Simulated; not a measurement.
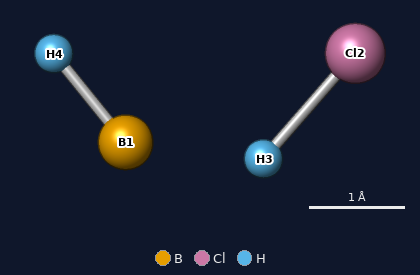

**Figure 1.** The structure as given in the input (ball-and-stick view, seen on its broad side; atoms are numbered from 1 in the order of the input). Bond lengths as drawn: B–H 1.20 Å and Cl–H 1.48 Å.

# Molecular dynamics of BH$_{2}$Cl (part 1 of 3)

BH$_{2}$Cl, computed with RHF/cc-pVDZ.

It belongs to a series of runs on one base structure; here: dynamics from the highest image of the converged band. Figures and captions count atoms from 1; the log counts them from 0 in places.

**Output**
```
Engine: dft, aarch64-unknown-linux-gnu
Functional definition: HF
  exchange = exact_x
  correlation = 0
469 factors; integrals over basis functions are off by at most 2.6e-4 eV
mean field evaluation 1: about -13201.8823 eV, gradient 1.6e1 eV
mean field evaluation 2: about -13201.8826 eV, gradient 1.6e1 eV
mean field evaluation 4: about -13203.0370 eV, gradient 1.7e0 eV
mean field evaluation 8: about -13203.0622 eV, gradient 2.1e-4 eV
mean field -13203.06213963 eV, -485.2035842743 hartree, gradient 1.2e-5 eV, S^2 0.000000; 0 other end points of the search recorded, 0 dependent functions left out
the calculation of the forces begins
reference -13203.06213963 eV, -485.2035842743 hartree; 12, 12 occupied and 30, 30 virtual orbitals, 469 factors
md step     0: t =     0.00 fs  T =   300.0 K  F+E_penalty+E_count = -13203.06213963 eV  E_kin = 0.077556 eV  conserved = -13202.98458363 eV  (33 SCF iters)
these checks for a lower state are left out or cut short: starts, cluster_reference, orbital_swaps, neighbouring_geometries, increment
469 factors; integrals over basis functions are off by at most 2.7e-4 eV
mean field evaluation 16: about -13203.0603 eV, gradient 2.1e-5 eV
mean field -13203.06027053 eV, -485.2035155863 hartree, gradient 2.2e-5 eV, S^2 0.000000; 0 other end points of the search recorded, 0 dependent functions left out
the calculation of the forces begins
reference -13203.06027053 eV, -485.2035155863 hartree; 12, 12 occupied and 30, 30 virtual orbitals, 469 factors
md step     1: t =     0.50 fs  T =   292.9 K  F+E_penalty+E_count = -13203.06027053 eV  E_kin = 0.075717 eV  conserved = -13202.98455352 eV  (24 SCF iters)
[... from here on the SCF iterations and repeated set-up lines of each step are left out, up to the last step ...]
md step     2: t =     1.00 fs  T =   273.0 K  F+E_penalty+E_count = -13203.05508059 eV  E_kin = 0.070589 eV  conserved = -13202.98449187 eV  (24 SCF iters)
md step     3: t =     1.50 fs  T =   244.1 K  F+E_penalty+E_count = -13203.04751121 eV  E_kin = 0.063098 eV  conserved = -13202.98441366 eV  (24 SCF iters)
md step     4: t =     2.00 fs  T =   210.6 K  F+E_penalty+E_count = -13203.03877704 eV  E_kin = 0.054443 eV  conserved = -13202.98433429 eV  (24 SCF iters)
md step     5: t =     2.50 fs  T =   177.4 K  F+E_penalty+E_count = -13203.03012148 eV  E_kin = 0.045855 eV  conserved = -13202.98426693 eV  (24 SCF iters)
md step     6: t =     3.00 fs  T =   148.5 K  F+E_penalty+E_count = -13203.02260563 eV  E_kin = 0.038385 eV  conserved = -13202.98422087 eV  (24 SCF iters)
md step     7: t =     3.50 fs  T =   126.7 K  F+E_penalty+E_count = -13203.01695585 eV  E_kin = 0.032755 eV  conserved = -13202.98420127 eV  (24 SCF iters)
md step     8: t =     4.00 fs  T =   113.2 K  F+E_penalty+E_count = -13203.01347947 eV  E_kin = 0.029271 eV  conserved = -13202.98420894 eV  (24 SCF iters)
md step     9: t =     4.50 fs  T =   107.6 K  F+E_penalty+E_count = -13203.01205157 eV  E_kin = 0.027811 eV  conserved = -13202.98424045 eV  (24 SCF iters)
md step    10: t =     5.00 fs  T =   107.9 K  F+E_penalty+E_count = -13203.01217258 eV  E_kin = 0.027884 eV  conserved = -13202.98428821 eV  (25 SCF iters)
md step    11: t =     5.50 fs  T =   111.2 K  F+E_penalty+E_count = -13203.01309286 eV  E_kin = 0.028752 eV  conserved = -13202.98434103 eV  (25 SCF iters)
md step    12: t =     6.00 fs  T =   114.5 K  F+E_penalty+E_count = -13203.01399324 eV  E_kin = 0.029608 eV  conserved = -13202.98438565 eV  (24 SCF iters)
md step    13: t =     6.50 fs  T =   115.2 K  F+E_penalty+E_count = -13203.01419627 eV  E_kin = 0.029787 eV  conserved = -13202.98440945 eV  (25 SCF iters)
md step    14: t =     7.00 fs  T =   112.0 K  F+E_penalty+E_count = -13203.01336347 eV  E_kin = 0.028960 eV  conserved = -13202.98440378 eV  (23 SCF iters)
md step    15: t =     7.50 fs  T =   105.4 K  F+E_penalty+E_count = -13203.01162089 eV  E_kin = 0.027252 eV  conserved = -13202.98436881 eV  (25 SCF iters)
md step    16: t =     8.00 fs  T =    97.6 K  F+E_penalty+E_count = -13203.00955029 eV  E_kin = 0.025235 eV  conserved = -13202.98431509 eV  (25 SCF iters)
md step    17: t =     8.50 fs  T =    91.9 K  F+E_penalty+E_count = -13203.00801872 eV  E_kin = 0.023757 eV  conserved = -13202.98426199 eV  (24 SCF iters)
md step    18: t =     9.00 fs  T =    91.5 K  F+E_penalty+E_count = -13203.00787576 eV  E_kin = 0.023645 eV  conserved = -13202.98423124 eV  (25 SCF iters)
md step    19: t =     9.50 fs  T =    98.2 K  F+E_penalty+E_count = -13203.00961841 eV  E_kin = 0.025380 eV  conserved = -13202.98423798 eV  (24 SCF iters)
md step    20: t =    10.00 fs  T =   111.7 K  F+E_penalty+E_count = -13203.01315945 eV  E_kin = 0.028876 eV  conserved = -13202.98428355 eV  (25 SCF iters)
md step    21: t =    10.50 fs  T =   129.4 K  F+E_penalty+E_count = -13203.01780692 eV  E_kin = 0.033453 eV  conserved = -13202.98435426 eV  (24 SCF iters)
md step    22: t =    11.00 fs  T =   147.2 K  F+E_penalty+E_count = -13203.02247276 eV  E_kin = 0.038046 eV  conserved = -13202.98442698 eV  (24 SCF iters)
md step    23: t =    11.50 fs  T =   160.7 K  F+E_penalty+E_count = -13203.02602731 eV  E_kin = 0.041549 eV  conserved = -13202.98447843 eV  (24 SCF iters)
md step    24: t =    12.00 fs  T =   167.0 K  F+E_penalty+E_count = -13203.02765960 eV  E_kin = 0.043166 eV  conserved = -13202.98449345 eV  (24 SCF iters)
md step    25: t =    12.50 fs  T =   165.0 K  F+E_penalty+E_count = -13203.02711749 eV  E_kin = 0.042649 eV  conserved = -13202.98446880 eV  (23 SCF iters)
md step    26: t =    13.00 fs  T =   156.1 K  F+E_penalty+E_count = -13203.02476581 eV  E_kin = 0.040354 eV  conserved = -13202.98441225 eV  (31 SCF iters)
md step    27: t =    13.50 fs  T =   143.6 K  F+E_penalty+E_count = -13203.02147361 eV  E_kin = 0.037135 eV  conserved = -13202.98433850 eV  (23 SCF iters)
md step    28: t =    14.00 fs  T =   132.0 K  F+E_penalty+E_count = -13203.01838960 eV  E_kin = 0.034125 eV  conserved = -13202.98426434 eV  (24 SCF iters)
md step    29: t =    14.50 fs  T =   125.6 K  F+E_penalty+E_count = -13203.01667955 eV  E_kin = 0.032475 eV  conserved = -13202.98420472 eV  (24 SCF iters)
md step    30: t =    15.00 fs  T =   128.1 K  F+E_penalty+E_count = -13203.01728843 eV  E_kin = 0.033118 eV  conserved = -13202.98417022 eV  (23 SCF iters)
md step    31: t =    15.50 fs  T =   141.6 K  F+E_penalty+E_count = -13203.02076740 eV  E_kin = 0.036601 eV  conserved = -13202.98416633 eV  (24 SCF iters)
md step    32: t =    16.00 fs  T =   166.3 K  F+E_penalty+E_count = -13203.02718230 eV  E_kin = 0.042989 eV  conserved = -13202.98419331 eV  (24 SCF iters)
md step    33: t =    16.50 fs  T =   200.6 K  F+E_penalty+E_count = -13203.03610462 eV  E_kin = 0.051858 eV  conserved = -13202.98424701 eV  (23 SCF iters)
md step    34: t =    17.00 fs  T =   241.2 K  F+E_penalty+E_count = -13203.04667556 eV  E_kin = 0.062356 eV  conserved = -13202.98431959 eV  (23 SCF iters)
md step    35: t =    17.50 fs  T =   283.7 K  F+E_penalty+E_count = -13203.05773227 eV  E_kin = 0.073332 eV  conserved = -13202.98440002 eV  (24 SCF iters)
md step    36: t =    18.00 fs  T =   323.0 K  F+E_penalty+E_count = -13203.06798503 eV  E_kin = 0.083510 eV  conserved = -13202.98447502 eV  (23 SCF iters)
md step    37: t =    18.50 fs  T =   354.7 K  F+E_penalty+E_count = -13203.07623076 eV  E_kin = 0.091700 eV  conserved = -13202.98453037 eV  (23 SCF iters)
md step    38: t =    19.00 fs  T =   375.3 K  F+E_penalty+E_count = -13203.08157963 eV  E_kin = 0.097026 eV  conserved = -13202.98455323 eV  (23 SCF iters)
md step    39: t =    19.50 fs  T =   383.4 K  F+E_penalty+E_count = -13203.08365615 eV  E_kin = 0.099121 eV  conserved = -13202.98453552 eV  (22 SCF iters)
md step    40: t =    20.00 fs  T =   380.0 K  F+E_penalty+E_count = -13203.08272138 eV  E_kin = 0.098244 eV  conserved = -13202.98447764 eV  (23 SCF iters)
md step    41: t =    20.50 fs  T =   368.5 K  F+E_penalty+E_count = -13203.07966169 eV  E_kin = 0.095271 eV  conserved = -13202.98439076 eV  (23 SCF iters)
md step    42: t =    21.00 fs  T =   354.0 K  F+E_penalty+E_count = -13203.07581386 eV  E_kin = 0.091519 eV  conserved = -13202.98429510 eV  (23 SCF iters)
md step    43: t =    21.50 fs  T =   342.1 K  F+E_penalty+E_count = -13203.07265218 eV  E_kin = 0.088438 eV  conserved = -13202.98421435 eV  (23 SCF iters)
md step    44: t =    22.00 fs  T =   337.5 K  F+E_penalty+E_count = -13203.07142570 eV  E_kin = 0.087258 eV  conserved = -13202.98416726 eV  (23 SCF iters)
md step    45: t =    22.50 fs  T =   343.2 K  F+E_penalty+E_count = -13203.07287262 eV  E_kin = 0.088712 eV  conserved = -13202.98416055 eV  (23 SCF iters)
md step    46: t =    23.00 fs  T =   359.5 K  F+E_penalty+E_count = -13203.07711654 eV  E_kin = 0.092929 eV  conserved = -13202.98418718 eV  (24 SCF iters)
md step    47: t =    23.50 fs  T =   385.0 K  F+E_penalty+E_count = -13203.08376995 eV  E_kin = 0.099539 eV  conserved = -13202.98423123 eV  (24 SCF iters)
md step    48: t =    24.00 fs  T =   417.4 K  F+E_penalty+E_count = -13203.09217486 eV  E_kin = 0.107899 eV  conserved = -13202.98427634 eV  (24 SCF iters)
md step    49: t =    24.50 fs  T =   453.9 K  F+E_penalty+E_count = -13203.10165433 eV  E_kin = 0.117341 eV  conserved = -13202.98431353 eV  (24 SCF iters)
md step    50: t =    25.00 fs  T =   492.5 K  F+E_penalty+E_count = -13203.11165895 eV  E_kin = 0.127315 eV  conserved = -13202.98434444 eV  (24 SCF iters)
md step    51: t =    25.50 fs  T =   531.4 K  F+E_penalty+E_count = -13203.12175651 eV  E_kin = 0.137377 eV  conserved = -13202.98437932 eV  (24 SCF iters)
md step    52: t =    26.00 fs  T =   568.9 K  F+E_penalty+E_count = -13203.13149379 eV  E_kin = 0.147063 eV  conserved = -13202.98443056 eV  (24 SCF iters)
md step    53: t =    26.50 fs  T =   602.4 K  F+E_penalty+E_count = -13203.14022691 eV  E_kin = 0.155723 eV  conserved = -13202.98450373 eV  (30 SCF iters)
md step    54: t =    27.00 fs  T =   628.4 K  F+E_penalty+E_count = -13203.14705259 eV  E_kin = 0.162464 eV  conserved = -13202.98458897 eV  (25 SCF iters)
md step    55: t =    27.50 fs  T =   643.3 K  F+E_penalty+E_count = -13203.15096612 eV  E_kin = 0.166309 eV  conserved = -13202.98465685 eV  (24 SCF iters)
md step    56: t =    28.00 fs  T =   644.6 K  F+E_penalty+E_count = -13203.15130057 eV  E_kin = 0.166637 eV  conserved = -13202.98466391 eV  (24 SCF iters)
md step    57: t =    28.50 fs  T =   633.5 K  F+E_penalty+E_count = -13203.14835043 eV  E_kin = 0.163778 eV  conserved = -13202.98457241 eV  (24 SCF iters)
md step    58: t =    29.00 fs  T =   616.9 K  F+E_penalty+E_count = -13203.14387472 eV  E_kin = 0.159493 eV  conserved = -13202.98438191 eV  (23 SCF iters)
md step    59: t =    29.50 fs  T =   606.8 K  F+E_penalty+E_count = -13203.14103113 eV  E_kin = 0.156879 eV  conserved = -13202.98415183 eV  (23 SCF iters)
md step    60: t =    30.00 fs  T =   616.8 K  F+E_penalty+E_count = -13203.14343410 eV  E_kin = 0.159444 eV  conserved = -13202.98398990 eV  (24 SCF iters)
md step    61: t =    30.50 fs  T =   655.8 K  F+E_penalty+E_count = -13203.15354085 eV  E_kin = 0.169544 eV  conserved = -13202.98399673 eV  (23 SCF iters)
md step    62: t =    31.00 fs  T =   723.3 K  F+E_penalty+E_count = -13203.17118766 eV  E_kin = 0.186990 eV  conserved = -13202.98419810 eV  (24 SCF iters)
md step    63: t =    31.50 fs  T =   807.4 K  F+E_penalty+E_count = -13203.19324386 eV  E_kin = 0.208723 eV  conserved = -13202.98452091 eV  (23 SCF iters)
md step    64: t =    32.00 fs  T =   889.2 K  F+E_penalty+E_count = -13203.21472297 eV  E_kin = 0.229888 eV  conserved = -13202.98483454 eV  (23 SCF iters)
md step    65: t =    32.50 fs  T =   950.5 K  F+E_penalty+E_count = -13203.23075078 eV  E_kin = 0.245727 eV  conserved = -13202.98502344 eV  (24 SCF iters)
md step    66: t =    33.00 fs  T =   979.8 K  F+E_penalty+E_count = -13203.23833356 eV  E_kin = 0.253297 eV  conserved = -13202.98503685 eV  (24 SCF iters)
md step    67: t =    33.50 fs  T =   975.9 K  F+E_penalty+E_count = -13203.23717509 eV  E_kin = 0.252282 eV  conserved = -13202.98489295 eV  (24 SCF iters)
md step    68: t =    34.00 fs  T =   946.9 K  F+E_penalty+E_count = -13203.22944311 eV  E_kin = 0.244790 eV  conserved = -13202.98465334 eV  (23 SCF iters)
md step    69: t =    34.50 fs  T =   906.9 K  F+E_penalty+E_count = -13203.21884974 eV  E_kin = 0.234459 eV  conserved = -13202.98439064 eV  (23 SCF iters)
md step    70: t =    35.00 fs  T =   871.7 K  F+E_penalty+E_count = -13203.20952408 eV  E_kin = 0.225357 eV  conserved = -13202.98416663 eV  (23 SCF iters)
md step    71: t =    35.50 fs  T =   854.9 K  F+E_penalty+E_count = -13203.20502711 eV  E_kin = 0.221005 eV  conserved = -13202.98402235 eV  (24 SCF iters)
md step    72: t =    36.00 fs  T =   865.3 K  F+E_penalty+E_count = -13203.20767627 eV  E_kin = 0.223698 eV  conserved = -13202.98397801 eV  (24 SCF iters)
md step    73: t =    36.50 fs  T =   905.8 K  F+E_penalty+E_count = -13203.21819922 eV  E_kin = 0.234162 eV  conserved = -13202.98403742 eV  (23 SCF iters)
md step    74: t =    37.00 fs  T =   972.7 K  F+E_penalty+E_count = -13203.23565890 eV  E_kin = 0.251466 eV  conserved = -13202.98419252 eV  (23 SCF iters)
md step    75: t =    37.50 fs  T =  1056.6 K  F+E_penalty+E_count = -13203.25758797 eV  E_kin = 0.273164 eV  conserved = -13202.98442396 eV  (23 SCF iters)
md step    76: t =    38.00 fs  T =  1143.5 K  F+E_penalty+E_count = -13203.28032343 eV  E_kin = 0.295627 eV  conserved = -13202.98469669 eV  (23 SCF iters)
md step    77: t =    38.50 fs  T =  1217.1 K  F+E_penalty+E_count = -13203.29960314 eV  E_kin = 0.314650 eV  conserved = -13202.98495267 eV  (23 SCF iters)
md step    78: t =    39.00 fs  T =  1262.6 K  F+E_penalty+E_count = -13203.31150979 eV  E_kin = 0.326399 eV  conserved = -13202.98511094 eV  (23 SCF iters)
md step    79: t =    39.50 fs  T =  1271.3 K  F+E_penalty+E_count = -13203.31373617 eV  E_kin = 0.328651 eV  conserved = -13202.98508552 eV  (26 SCF iters)
md step    80: t =    40.00 fs  T =  1245.7 K  F+E_penalty+E_count = -13203.30686018 eV  E_kin = 0.322029 eV  conserved = -13202.98483133 eV  (23 SCF iters)
md step    81: t =    40.50 fs  T =  1201.2 K  F+E_penalty+E_count = -13203.29493903 eV  E_kin = 0.310539 eV  conserved = -13202.98440023 eV  (22 SCF iters)
md step    82: t =    41.00 fs  T =  1163.0 K  F+E_penalty+E_count = -13203.28462358 eV  E_kin = 0.300663 eV  conserved = -13202.98396071 eV  (23 SCF iters)
md step    83: t =    41.50 fs  T =  1156.0 K  F+E_penalty+E_count = -13203.28258229 eV  E_kin = 0.298853 eV  conserved = -13202.98372934 eV  (23 SCF iters)
md step    84: t =    42.00 fs  T =  1193.1 K  F+E_penalty+E_count = -13203.29230470 eV  E_kin = 0.308447 eV  conserved = -13202.98385742 eV  (23 SCF iters)
md step    85: t =    42.50 fs  T =  1268.2 K  F+E_penalty+E_count = -13203.31211339 eV  E_kin = 0.327860 eV  conserved = -13202.98425370 eV  (23 SCF iters)
md step    86: t =    43.00 fs  T =  1358.9 K  F+E_penalty+E_count = -13203.33604126 eV  E_kin = 0.351300 eV  conserved = -13202.98474163 eV  (24 SCF iters)
md step    87: t =    43.50 fs  T =  1437.2 K  F+E_penalty+E_count = -13203.35665888 eV  E_kin = 0.371548 eV  conserved = -13202.98511126 eV  (23 SCF iters)
md step    88: t =    44.00 fs  T =  1481.6 K  F+E_penalty+E_count = -13203.36826502 eV  E_kin = 0.383017 eV  conserved = -13202.98524798 eV  (23 SCF iters)
md step    89: t =    44.50 fs  T =  1483.6 K  F+E_penalty+E_count = -13203.36869308 eV  E_kin = 0.383539 eV  conserved = -13202.98515393 eV  (23 SCF iters)
md step    90: t =    45.00 fs  T =  1448.5 K  F+E_penalty+E_count = -13203.35937200 eV  E_kin = 0.374469 eV  conserved = -13202.98490324 eV  (24 SCF iters)
md step    91: t =    45.50 fs  T =  1391.2 K  F+E_penalty+E_count = -13203.34424282 eV  E_kin = 0.359654 eV  conserved = -13202.98458868 eV  (24 SCF iters)
md step    92: t =    46.00 fs  T =  1330.8 K  F+E_penalty+E_count = -13203.32832336 eV  E_kin = 0.344034 eV  conserved = -13202.98428957 eV  (23 SCF iters)
md step    93: t =    46.50 fs  T =  1285.6 K  F+E_penalty+E_count = -13203.31642643 eV  E_kin = 0.332363 eV  conserved = -13202.98406376 eV  (23 SCF iters)
md step    94: t =    47.00 fs  T =  1269.7 K  F+E_penalty+E_count = -13203.31219776 eV  E_kin = 0.328248 eV  conserved = -13202.98394989 eV  (23 SCF iters)
md step    95: t =    47.50 fs  T =  1290.0 K  F+E_penalty+E_count = -13203.31746630 eV  E_kin = 0.333496 eV  conserved = -13202.98397021 eV  (23 SCF iters)
md step    96: t =    48.00 fs  T =  1345.2 K  F+E_penalty+E_count = -13203.33188030 eV  E_kin = 0.347752 eV  conserved = -13202.98412860 eV  (23 SCF iters)
md step    97: t =    48.50 fs  T =  1425.3 K  F+E_penalty+E_count = -13203.35286371 eV  E_kin = 0.368460 eV  conserved = -13202.98440404 eV  (22 SCF iters)
md step    98: t =    49.00 fs  T =  1513.4 K  F+E_penalty+E_count = -13203.37598855 eV  E_kin = 0.391246 eV  conserved = -13202.98474276 eV  (22 SCF iters)
md step    99: t =    49.50 fs  T =  1589.1 K  F+E_penalty+E_count = -13203.39586776 eV  E_kin = 0.410812 eV  conserved = -13202.98505589 eV  (22 SCF iters)
md step   100: t =    50.00 fs  T =  1633.7 K  F+E_penalty+E_count = -13203.40757839 eV  E_kin = 0.422347 eV  conserved = -13202.98523167 eV  (22 SCF iters)
md step   101: t =    50.50 fs  T =  1637.1 K  F+E_penalty+E_count = -13203.40838902 eV  E_kin = 0.423216 eV  conserved = -13202.98517350 eV  (23 SCF iters)
md step   102: t =    51.00 fs  T =  1602.7 K  F+E_penalty+E_count = -13203.39919306 eV  E_kin = 0.414333 eV  conserved = -13202.98485970 eV  (25 SCF iters)
md step   103: t =    51.50 fs  T =  1548.7 K  F+E_penalty+E_count = -13203.38475443 eV  E_kin = 0.400360 eV  conserved = -13202.98439453 eV  (23 SCF iters)
md step   104: t =    52.00 fs  T =  1501.2 K  F+E_penalty+E_count = -13203.37207156 eV  E_kin = 0.388082 eV  conserved = -13202.98399004 eV  (21 SCF iters)
md step   105: t =    52.50 fs  T =  1482.8 K  F+E_penalty+E_count = -13203.36719282 eV  E_kin = 0.383338 eV  conserved = -13202.98385480 eV  (22 SCF iters)
md step   106: t =    53.00 fs  T =  1501.2 K  F+E_penalty+E_count = -13203.37214922 eV  E_kin = 0.388097 eV  conserved = -13202.98405265 eV  (21 SCF iters)
md step   107: t =    53.50 fs  T =  1545.6 K  F+E_penalty+E_count = -13203.38401494 eV  E_kin = 0.399556 eV  conserved = -13202.98445897 eV  (21 SCF iters)
md step   108: t =    54.00 fs  T =  1593.1 K  F+E_penalty+E_count = -13203.39671568 eV  E_kin = 0.411859 eV  conserved = -13202.98485680 eV  (23 SCF iters)
md step   109: t =    54.50 fs  T =  1621.4 K  F+E_penalty+E_count = -13203.40423749 eV  E_kin = 0.419161 eV  conserved = -13202.98507613 eV  (22 SCF iters)
md step   110: t =    55.00 fs  T =  1617.4 K  F+E_penalty+E_count = -13203.40320810 eV  E_kin = 0.418141 eV  conserved = -13202.98506750 eV  (22 SCF iters)
md step   111: t =    55.50 fs  T =  1581.5 K  F+E_penalty+E_count = -13203.39373033 eV  E_kin = 0.408848 eV  conserved = -13202.98488279 eV  (22 SCF iters)
md step   112: t =    56.00 fs  T =  1524.3 K  F+E_penalty+E_count = -13203.37866899 eV  E_kin = 0.394052 eV  conserved = -13202.98461658 eV  (22 SCF iters)
md step   113: t =    56.50 fs  T =  1461.7 K  F+E_penalty+E_count = -13203.36223045 eV  E_kin = 0.377874 eV  conserved = -13202.98435682 eV  (23 SCF iters)
md step   114: t =    57.00 fs  T =  1409.6 K  F+E_penalty+E_count = -13203.34857887 eV  E_kin = 0.364415 eV  conserved = -13202.98416394 eV  (23 SCF iters)
md step   115: t =    57.50 fs  T =  1380.1 K  F+E_penalty+E_count = -13203.34084595 eV  E_kin = 0.356776 eV  conserved = -13202.98406983 eV  (23 SCF iters)
```

Time and hardware: the run behind this (4 atoms in its input) took 49 s on one thread of Arm Neoverse V2, with a peak memory of 0.074 GiB. The command was `dft run input.yaml --threads 1 --pin off --max-ram 2048MiB --backend cpu --events-out ev --progress --plain --runs-dir out`. The host was shared, and the program was a development build.
